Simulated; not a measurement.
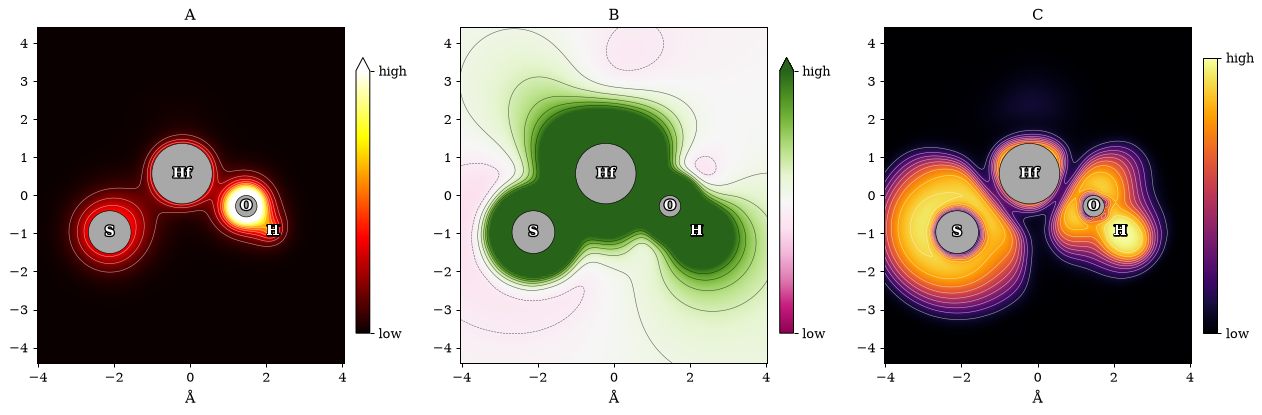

H$_{4}$HfOS$_{3}$: 3 fields on the plane of atoms Hf2, O1 and H6, with unlabelled colour scales. Grey discs cover the atomic cores.

Geometry: PBE0-D4/def2-TZVP; core potentials replace the inner electrons of Hf.

Method: RKS PBE0-D4/def2-TZVPP.

**Which field does each panel show? The fields are: electron density, electron localisation function and electrostatic potential.**

Panel A: electron density. Panel B: electrostatic potential (strongly positive close to the atoms, with negative regions outside electron-rich atoms). Panel C: electron localisation function. From the grid: Hf–O (1.89 Å): ρ is about 0.95 e/Å³ halfway; the ELF peaks at about 0.80 in the valence shell of O, 0.5 Å from its nucleus, and drops to about 0.20 between the two atoms. Hf–S (2.44 Å): ρ is about 0.58 e/Å³ halfway; the ELF peaks at about 0.90 in the valence shell of S, 0.9 Å from its nucleus, and is about 0.50 at the midpoint.

Timing: a run of the PBE0-D4/def2-TZVPP single point behind this (9 atoms in its input) took 9 s (wall time) on 4 threads of Arm Neoverse V1. The command was `dft run in.yaml --threads 4 --pin off --events-out ev --progress --plain --max-ram 10444MiB`. The host was shared, and the program was a development build.
